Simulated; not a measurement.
# Screened interactions in NaNiCl3 (cubic perovskite) (Pm-3m)

Wanted: the parameters of a Hubbard-Kanamori model for NaNiCl3 (cubic perovskite) (Pm-3m).

Calculated with an electronic-structure code; non-magnetic PBEsol, then constrained RPA, plane waves, PAW.

The structure was built from a prototype and need not be the compound's stable phase.

### 1. Starting point

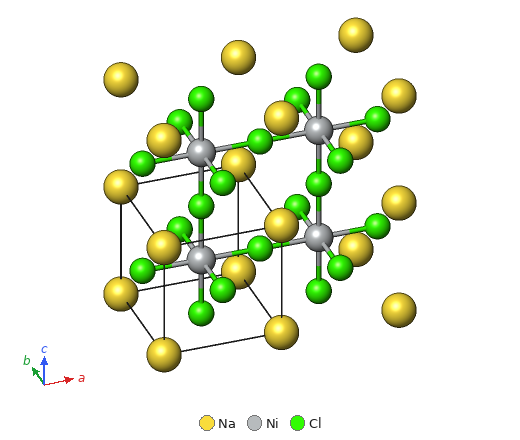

The starting structure, seen from a free direction (sodium yellow, nickel light grey, chlorine green). 2×1×2 cells are drawn. Some periodic images of atoms are drawn too.

The structure was relaxed with PBEsol. The structure type comes from a generator and need not be one that this composition takes. The structure was generated from a model, not taken from a measurement. The runs that relaxed it are not among those shown. The program's search for lower electronic states was switched off, so nothing shows that the state found is the lowest. The default PAW set here is soft_2. Its files were made with PBE.

### 2. PBEsol bands and orbital weights

This step: DFT, PBEsol, plane waves, PAW.

Input file input.yaml:

```yaml
crystal:
  lattice:
    - [0.0, -4.6208549, 0.0]
    - [0.0, 0.0, 4.6208549]
    - [-4.6208549, 0.0, 0.0]
  atoms:
    - { symbol: Na, position: [0.0, 0.0, 0.0] }
    - { symbol: Ni, position: [0.5, 0.5, 0.5] }
    - { symbol: Cl, position: [0.5, 0.5, 0.0] }
    - { symbol: Cl, position: [0.5, 0.0, 0.5] }
    - { symbol: Cl, position: [0.0, 0.5, 0.5] }
kpoints:
  mp_grid: { grid: [6, 6, 6] }
  band_path:
    path:
      - [[0.0, 0.0, 0.0], [0.0, 0.5, 0.0], [0.5, 0.5, 0.0], [0.0, 0.0, 0.0], [0.5, 0.5, 0.5], [0.0, 0.5, 0.0]]
      - [[0.5, 0.5, 0.5], [0.5, 0.5, 0.0]]
    npoints: 10
hamiltonian:
  xc: pbesol
scf:
  occupations: { method: gaussian, width: 0.08 }
  n_extra_bands: 19
  max_iter: 150
  lower_state_search: "off"
output:
  eigenvalues: true
  forces: true
  stress: true
  fatbands: true
  write_density: true
  write_potential: true
  elf: true
  volumetric_format: npy
```

Launch:

```
dft run input.yaml --threads 4 --pin off --max-ram 9216MiB --backend cpu --events-out ev --progress --plain --runs-dir out
```

Numbers of over 12 decimals in the logs are rounded to 6 here.

The program printed:

```text
scf.n_extra_bands = 19 over 24 filled bands (N_el = 48.0): the run solves 43 bands
Engine: dft, x86_64-unknown-linux-gnu
Pseudopotentials: kind: paw
Pseudopotential: Na, paw, valence charge 9, recommended cutoff 420 eV (normal), Na.paw
Pseudopotential: Ni, paw, valence charge 18, recommended cutoff 420 eV (normal), Ni.paw
Pseudopotential: Cl, paw, valence charge 7, recommended cutoff 420 eV (normal), Cl.paw
Functional definition: PBEsol
  exchange = pbesol_x
  correlation = pbesol_c
Crystal: 5 atoms, lattice volume = 98.666 Å³
Basis set: ecut = 420 eV, 1935 PW (Γ), exchange–correlation on 64×64×64 points (8 copies of the dense FFT grid, shifted against one another)
Bands: 43, of which v1, the nominal top of the filled ones, is band 24 counted from 1 (23 counted from 0)
Symmetry: 48 space group operations
Space group: Pm-3m (ITA 221), of the structure as read, at distance tolerance 4.6e-5 Å
k-points: 20 of 216
Non-local potential: Na, projectors of the file, l = 0: 3, l = 1: 2, l = 2: 1
Non-local potential: Ni, projectors of the file, l = 0: 3, l = 1: 2, l = 2: 3, l = 3: 1
Non-local potential: Cl, projectors of the file, l = 0: 2, l = 1: 2, l = 2: 2
PAW form: soft (Blöchl's): semilocal exchange-correlation on the pseudo side does not see the compensation charge
PAW frozen core: Na, regenerated for the run's functional, and the local potential with it (the file was generated under x = pbe(κ = 0.804, μ = 0.219515), c = pbe(β = 0.066725))
PAW frozen core: Ni, regenerated for the run's functional, and the local potential with it (the file was generated under x = pbe(κ = 0.804, μ = 0.219515), c = pbe(β = 0.066725))
PAW frozen core: Cl, regenerated for the run's functional, and the local potential with it (the file was generated under x = pbe(κ = 0.804, μ = 0.219515), c = pbe(β = 0.066725))
PAW one-centre angular grid: Na, 110 points (default); XC on 64 Gauss nodes
PAW one-centre angular grid: Ni, 590 points (default); XC on 64 Gauss nodes
PAW one-centre angular grid: Cl, 110 points (default); XC on 64 Gauss nodes
Initial density: superposition of atomic densities (neutral atoms: chi_scale 0, normalization atom), corrected by the library's trained network
Initial wavefunctions: pseudopotential atomic-orbital guess
Functional: x = pbesol(κ = 0.804, μ = 0.123457), c = pbesol(β = 0.046)
SCF iter   1: F=—  HF=-10468.075119 eV  |F-HF|=—  |Δ(HF+E_count)|=         —  Δρ=5.60e-3  dr2=2.27e-2  ethr=1.77e-3  ⟨swp⟩=5.2  Hψ=3632  notcnv=0  defer=192
preconditioner: auto → LDOS  [insulator: Δε(μ)=0.293 eV  Ē_g=17.902 eV  σ=0.080 eV  W_gap=0.78  n_scr=26 (ndim 8)  ℏωp=23.0 eV  f_vac=0.086  D(μ)=2.17/eV (n_scr^D=18)  ε∞_Penn≈2.7  β→1.0]
SCF iter   2: F=—  HF=-10468.074606 eV  |F-HF|=—  |Δ(HF+E_count)|=   5.13e-4  Δρ=5.94e-3  dr2=2.06e-2  ethr=4.73e-5  ⟨swp⟩=2.0  Hψ=1634  notcnv=0  defer=244
SCF iter   3: F=—  HF=-10468.067856 eV  |F-HF|=—  |Δ(HF+E_count)|=   6.75e-3  Δρ=1.46e-3  dr2=1.17e-3  ethr=4.28e-5  ⟨swp⟩=2.0  Hψ=1169  notcnv=0  defer=244
SCF iter   4: F=—  HF=-10468.067636 eV  |F-HF|=—  |Δ(HF+E_count)|=   2.20e-4  Δρ=4.02e-4  dr2=1.09e-4  ethr=2.44e-6  ⟨swp⟩=2.1  Hψ=736  notcnv=0  defer=244
SCF iter   5: F=—  HF=-10468.067627 eV  |F-HF|=—  |Δ(HF+E_count)|=   8.63e-6  Δρ=2.80e-4  dr2=5.25e-5  ethr=2.28e-7  ⟨swp⟩=1.1  Hψ=628  notcnv=0  defer=244
SCF iter   6: F=—  HF=-10468.067547 eV  |F-HF|=—  |Δ(HF+E_count)|=   7.98e-5  Δρ=9.11e-5  dr2=5.22e-6  ethr=1.09e-7  ⟨swp⟩=2.0  Hψ=688  notcnv=0  defer=244
SCF iter   7: F=-10468.067547 eV  HF=-10468.067547 eV  |F-HF|=1.97e-8  |Δ(HF+E_count)|=   5.30e-7  Δρ=6.74e-6  dr2=8.77e-9  ethr=2.08e-10  ⟨swp⟩=14.9  Hψ=6778  notcnv=0
SCF 1 converged in 7 iterations: F = -10468.067547 eV  dr2 = 8.77e-9
  greatest PAW one-centre occupation: 1.001 electrons in one spin orbital (limit 2), on the Ni atom at site 1 (counted from 0), in its partial waves of l = 1
NSCF: frozen V_eff on 62 k-points
SCF converged after 7 iterations
Free energy (F): -10468.067547 eV
Harris-Foulkes:  -10468.067547 eV  (|F-HF|=1.97e-8)
Internal energy: -10468.060588 eV  (E = F + TS)
E sigma→0 (E₀):  -10468.064068 eV
Entropy (-TS):   -0.006958 eV (-1.392 meV/atom)
Fermi energy:    5.200696 eV
--- Per-component energies (eV) ---
  E_band       = -730.054440
  E_kinetic    = 886.589371
  E_local      = -7452.667559  (includes V_loc(G=0)·N_el)
  E_nonlocal   = 847.072184
  E_hartree    = 3037.204085
  E_xc         = -439.627219
  E_vxc        = -521.643208  (∫ρ·V_xc dr)
  E_paw        = -3779.044570  (= ΣΔE_a)
  E_vpaw       = -563.811772  (= ΣTr[D̂ρ^β])
  E_aug_tail   = 0.000724  (compensation charges beyond the density's cutoff)
  E_ewald      = -3568.074883
  E_core_change = 0.487279  (= ΣΔE_core)
  E_smearing   = -0.006958  (= −TS)
  E_closure    = 0.000000  (closes the sum)
  Σ components = -10468.067547   (vs F -10468.067547, Δ=0.00e0)
--- Forces (eV/Å), atoms counted from 1 ---
  atom   1  Na     0.00000000    -0.00000000    -0.00000000
  atom   2  Ni    -0.00000000     0.00000000    -0.00000000
  atom   3  Cl    -0.00000000     0.00000000     0.00000000
  atom   4  Cl    -0.00000000     0.00000000     0.00000000
  atom   5  Cl    -0.00000000     0.00000000     0.00000000
  max |Σ_I F_I| component: 7.97e-29 eV/Å
--- Stress (GPa, compression-positive) ---
       -0.240744       0.000000       0.000000
        0.000000      -0.240744       0.000000
        0.000000       0.000000      -0.240744
  P = ⅓ Tr σ = -0.2407 GPa (-2.407 kbar)
--- Band table (eV; the first three rows and the last of 20) ---
  k-point 0: bands = [... 20 lower, 3.8397, 3.8397, 3.8397, 4.1362, 4.1362, 8.0635, 9.0062, 12.1735, ... 15 higher]
  k-point 1: bands = [... 20 lower, 3.8424, 4.1372, 4.2389, 4.2389, 4.6094, 8.4648, 9.5722, 12.1777, ... 15 higher]
  k-point 2: bands = [... 20 lower, 3.8477, 4.1388, 4.6124, 4.6124, 4.9774, 9.5544, 10.9203, 11.8724, ... 15 higher]
  k-point 19: bands = [... 20 lower, 4.7385, 4.7385, 4.7385, 7.0345, 7.0345, 9.1038, 11.8118, 11.8118, ... 15 higher]
```

Elapsed: 2 s, on 4 threads of Intel Xeon 6975P-C (Granite Rapids), shared host; peak memory 0.53 GiB.

In the SCF lines HF is the Harris–Foulkes energy and dr2 the Hartree energy of the density residual, in eV; the loop may stop once dr2 is under the threshold and the program's other checks hold. Hψ counts applications of the Hamiltonian.

Numbers from this step:

```
pressure : -0.2407 GPa
```

The electronic bands at the labelled points (eV, zero at the Fermi level):

```csv
point,band 21,band 22,band 23,band 24,band 25,band 26,band 27,band 28
Γ,-1.36,-1.36,-1.36,-1.06,-1.06,2.86,3.81,6.97
X,-1.35,-1.06,-0.46,-0.46,-0.11,5.66,5.71,6.79
M,-0.73,-0.49,-0.45,-0.45,1.82,6.09,7.19,7.82
Γ,-1.36,-1.36,-1.36,-1.06,-1.06,2.86,3.81,6.97
R,-0.46,-0.46,-0.46,1.83,1.83,3.90,6.61,6.61
X,-1.35,-1.06,-0.46,-0.46,-0.11,5.66,5.71,6.79
jump to R,-0.46,-0.46,-0.46,1.83,1.83,3.90,6.61,6.61
M,-0.73,-0.49,-0.45,-0.45,1.82,6.09,7.19,7.82
```

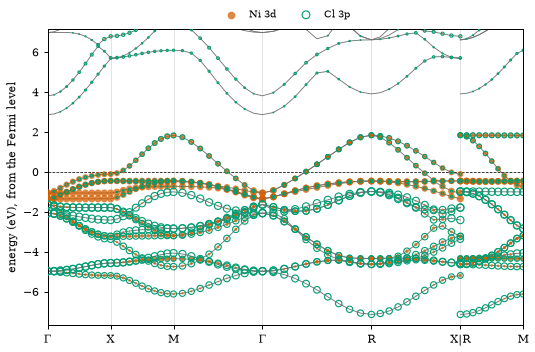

Electronic bands along the path; dots are coloured as in the legend, and their area grows with the weight.

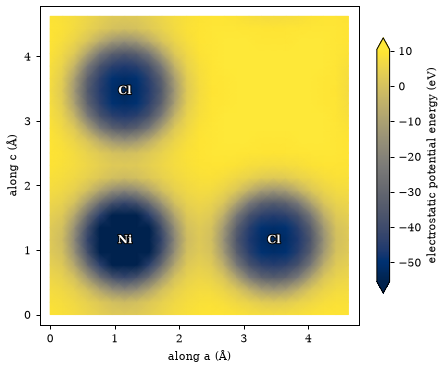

Electrostatic potential energy in the ac plane at fractional y = 0.500, with atoms of Ni and Cl within 0.2 Å of it. With pseudopotentials it is smooth inside the atoms' cores, unlike the true potential. The map starts off the cell's origin, so that atoms lie inside it.

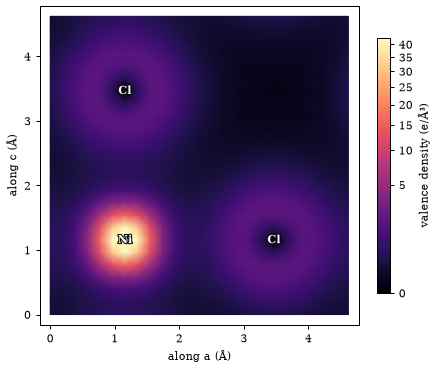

Valence density in the ac plane at fractional y = 0.500, with atoms of Ni and Cl within 0.2 Å of it. It is the smooth field of the valence electrons, not physical close to the nuclei. The map starts off the cell's origin, so that atoms lie inside it. The colour scale is stretched toward low values.

### 3. Constrained RPA: Ni d, bands v4 to c1, 4×4×4 mesh, medium accuracy

Constrained RPA screens the interaction with every transition except those inside the target bands, which a later many-body model would treat itself.

This step: constrained RPA on PBEsol, plane waves, PAW.

input.yaml, the sections that differ from step 2:

```yaml
kpoints:
  mp_grid: { grid: [6, 6, 6] }
output:
  crpa:
    kmesh: [4, 4, 4]
    target_bands: [v4, c1]
    projections: [{ species: Ni, l: d, shell: 3 }]
  local_orbitals:
    kmesh: [8, 8, 8]
    orbitals: [{ species: Ni, l: d, shell: 3 }]
    window: { bands: [v4, c1] }
    seedname: lo
# crystal, hamiltonian, scf: as in step 2
```

The program printed:

```text
[...]
Crystal: 5 atoms, lattice volume = 98.666 Å³
Basis set: ecut = 420 eV, 1935 PW (Γ)
Bands: 43, of which v1, the nominal top of the filled ones, is band 24 counted from 1 (23 counted from 0)
Symmetry: 48 space group operations
[...]
k-points: 20 of 216
[...]
SCF iter   1: F=—  HF=-10468.075059 eV  |F-HF|=—  |Δ(HF+E_count)|=         —  Δρ=5.60e-3  dr2=2.27e-2  ethr=1.77e-3  ⟨swp⟩=5.2  Hψ=3632  notcnv=0  defer=192
[...]
SCF iter   7: F=-10468.067577 eV  HF=-10468.067577 eV  |F-HF|=1.92e-8  |Δ(HF+E_count)|=   5.49e-7  Δρ=6.50e-6  dr2=8.26e-9  ethr=2.08e-10  ⟨swp⟩=9.9  Hψ=4556  notcnv=0
SCF 1 converged in 7 iterations: F = -10468.067577 eV  dr2 = 8.26e-9
[...]
NSCF: frozen V_eff on 38 k-points
[...]
cRPA screening: q 1/64
cRPA screening: q 2/64
cRPA screening: q 8/64 (q-point 3)
cRPA screening: q 11/64 (q-point 6)
cRPA screening: q 23/64 (q-point 7)
cRPA screening: q 35/64 (q-point 11)
cRPA screening: q 38/64 (q-point 22)
cRPA screening: q 46/64 (q-point 23)
cRPA screening: q 58/64 (q-point 27)
cRPA screening: q 64/64 (q-point 43)
SCF converged after 7 iterations
Free energy (F): -10468.067577 eV
[...]
Internal energy: -10468.060619 eV  (E = F + TS)
E sigma→0 (E₀):  -10468.064098 eV
Entropy (-TS):   -0.006958 eV (-1.392 meV/atom)
Fermi energy:    5.200628 eV
[...]
--- Band table (eV; the first three rows and the last of 20) ---
  k-point 0: bands = [... 20 lower, 3.8397, 3.8397, 3.8397, 4.1362, 4.1362, 8.0634, 9.0061, 12.1734, ... 15 higher]
  k-point 1: bands = [... 20 lower, 3.8423, 4.1371, 4.2388, 4.2388, 4.6093, 8.4647, 9.5722, 12.1775, ... 15 higher]
  k-point 2: bands = [... 20 lower, 3.8476, 4.1388, 4.6124, 4.6124, 4.9773, 9.5541, 10.9203, 11.8722, ... 15 higher]
  k-point 19: bands = [... 20 lower, 4.7384, 4.7384, 4.7384, 7.0344, 7.0344, 9.1035, 11.8117, 11.8117, ... 15 higher]
--- cRPA (band scheme, projected local orbitals): target bands 21..25 (1-based), 5 Wannier function(s), 4×4×4 mesh, 50 bands' worth read of 55 solved, ecut_chi 136.0 eV, v(q+G=0) probe_charge, pair densities all_electron ---
  bands read: the sum over 50 bands ends inside a degenerate multiplet in 5 slots, whose members it reads at an even weight; the widest, k=0: bands 50 to 52 (counted from 1) at 1/3 each
  χ-basis size per q: N_G = 350..368
  window electrons = 8.0000, filled by tetrahedron_uncorrected; constrained ε̄⁻¹(q = 0, 0) head = 0.298985; min gauge Gram eig = 0.5268
  Kanamori averages over each shell's own Wannier functions (sites counted from 0, functions from 1):
    Site 1, 3D, 5 of 5 d orbitals (Wannier functions 1, 2, 3, 4, 5; wannier90's mr 1, 2, 3, 4, 5):
      screened: U = 4.3741 eV, U' = 3.4125 eV, J = 0.4676 eV
      screened d-shell averages: U_bar = F0 = 3.6048 eV, J_bar = 0.6599 eV
      screened, to within: U = 4.8e-3 eV, U' = 4.8e-3 eV, J = 6.3e-4 eV
      screened d-shell averages, to within: U_bar = 3.8e-3 eV, J_bar = 8.9e-4 eV
      bare: V = 18.4056 eV, V' = 17.1524 eV, J = 0.5887 eV
      bare d-shell averages: V_bar = F0 = 17.4030 eV, J_bar = 0.8394 eV
  Hermiticity witness max|P − P†| over intra, direct and exchange elements: 1.24e-14 eV (screened), 7.74e-19 eV (bare)
  Reality witness max|Im| over intra, direct and exchange elements: 1.03e-17 eV (screened), 4.80e-17 eV (bare)
```

Wall time 64 s (4 threads); peak memory 0.77 GiB; 3.9 min of CPU time.

Numbers from this step:

```
U                                                 : 4.374 eV
U prime (inter-orbital)                           : 3.412 eV
J                                                 : 0.4676 eV
bare V                                            : 18.41 eV
bare J                                            : 0.5887 eV
stated bound on U                                 : 0.004755 eV
U over bare V                                     : 0.2376
electrons in the window                           : 8.000
head of the constrained inverse dielectric matrix : 0.2990
least eigenvalue of the projection's overlap      : 0.5268
target functions                                  : 5
bands in the sums                                 : 50
r.m.s. miss of the model bands                    : 0.004998 eV
width of the target bands                         : 3.195 eV
weight of the projected orbitals in the window    : 0.7684
```

On the Ni d shell, screening brings the on-site interaction from 18.4 eV down to U = 4.37 eV.

Kanamori averages over each shell's functions. Crpa shells, by row:

```csv
site,element,shell,orbitals,U (eV),U' (eV),J (eV),bare V (eV),bare V' (eV),bare J (eV),bound on U (eV)
2,Ni,3D,5,4.374,3.412,0.4676,18.41,17.15,0.5887,0.004755
```

Density-density elements U_iijj, eV. U matrix, by row:

```csv
orbital,Ni2 dz2,Ni2 dxz,Ni2 dyz,Ni2 dx2-y2,Ni2 dxy
Ni2 dz2,4.001,3.546,3.546,2.977,3.171
Ni2 dxz,3.546,4.622,3.54,3.296,3.54
Ni2 dyz,3.546,3.54,4.622,3.296,3.54
Ni2 dx2-y2,2.977,3.296,3.296,4.001,3.671
Ni2 dxy,3.171,3.54,3.54,3.671,4.622
```

Exchange elements U_ijji, eV. J matrix, by row:

```csv
orbital,Ni2 dz2,Ni2 dxz,Ni2 dyz,Ni2 dx2-y2,Ni2 dxy
Ni2 dz2,-,0.367,0.367,0.512,0.544
Ni2 dxz,0.367,-,0.537,0.485,0.537
Ni2 dyz,0.367,0.537,-,0.485,0.537
Ni2 dx2-y2,0.512,0.485,0.485,-,0.307
Ni2 dxy,0.544,0.537,0.537,0.307,-
```

Projected local orbitals of the target window. The electronic bands at the labelled points (eV, zero at the Fermi level; # counts the bands kept):

```csv
point,#1,#2,#3,#4,#5
Γ,-1.36,-1.36,-1.36,-1.06,-1.06
X,-1.35,-1.06,-0.46,-0.46,-0.11
M,-0.73,-0.49,-0.45,-0.45,1.82
Γ,-1.36,-1.36,-1.36,-1.06,-1.06
R,-0.46,-0.46,-0.46,1.83,1.83
X,-1.35,-1.06,-0.46,-0.46,-0.11
jump to R,-0.46,-0.46,-0.46,1.83,1.83
M,-0.73,-0.49,-0.45,-0.45,1.82
```

The same for Kohn-Sham, solved directly:

```csv
point,#1,#2,#3,#4,#5
Γ,-1.36,-1.36,-1.36,-1.06,-1.06
X,-1.35,-1.06,-0.46,-0.46,-0.11
M,-0.73,-0.49,-0.45,-0.45,1.82
Γ,-1.36,-1.36,-1.36,-1.06,-1.06
R,-0.46,-0.46,-0.46,1.83,1.83
X,-1.35,-1.06,-0.46,-0.46,-0.11
R,-0.46,-0.46,-0.46,1.83,1.83
M,-0.73,-0.49,-0.45,-0.45,1.82
```

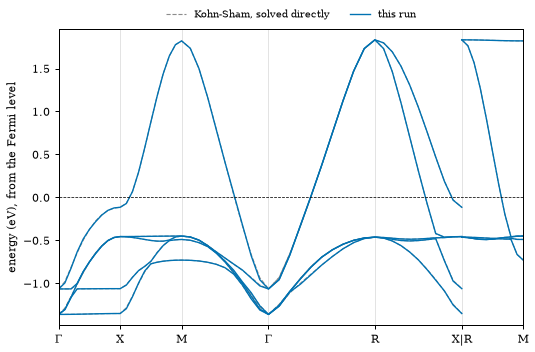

Electronic bands along the path; dashed: Kohn-Sham, solved directly.

Onsite levels, by row:

```csv
orbital,level less Fermi level (eV)
Ni2 dz2,0.2082
Ni2 dxz,-0.6582
Ni2 dyz,-0.6582
Ni2 dx2-y2,0.2082
Ni2 dxy,-0.6582
```

Largest distinct elements between sites. Hoppings, by row:

```csv
from,to,cell,distance (Å),t (eV)
Ni2 dz2,Ni2 dz2,0 -1 0,4.621,-0.4533
Ni2 dx2-y2,Ni2 dx2-y2,0 0 1,4.621,-0.3407
Ni2 dz2,Ni2 dx2-y2,-1 0 0,4.621,-0.195
Ni2 dz2,Ni2 dz2,-1 0 0,4.621,-0.1155
Ni2 dxz,Ni2 dxz,0 1 0,4.621,-0.083
Ni2 dx2-y2,Ni2 dx2-y2,1 0 1,6.535,0.0792
Ni2 dyz,Ni2 dyz,1 1 0,6.535,-0.0543
Ni2 dz2,Ni2 dz2,-1 -1 0,6.535,0.0526
Ni2 dz2,Ni2 dz2,0 2 0,9.242,-0.0473
Ni2 dx2-y2,Ni2 dz2,-1 -1 0,6.535,0.046
Ni2 dx2-y2,Ni2 dx2-y2,0 0 -2,9.242,-0.0353
Ni2 dz2,Ni2 dz2,-1 0 -1,6.535,-0.0271
```

(Part 1 of 2 ends here.)

[Paths, hosts, dates, memory and timing lines, banners, echoed tables and standing remarks are left out of the program output.]

[Logs are printed without paths, hosts, clocks, repeated set-up lines and the standing remarks that a program may print on its own settings, such as how far it seeks lower states.]

[Runs of the session that timed out or met a known fault of the program may be left out.]

[Hosts, paths, dates, database ids (printed as entryN), source tags and the programs' standing remarks are cut or masked in the printed files.]
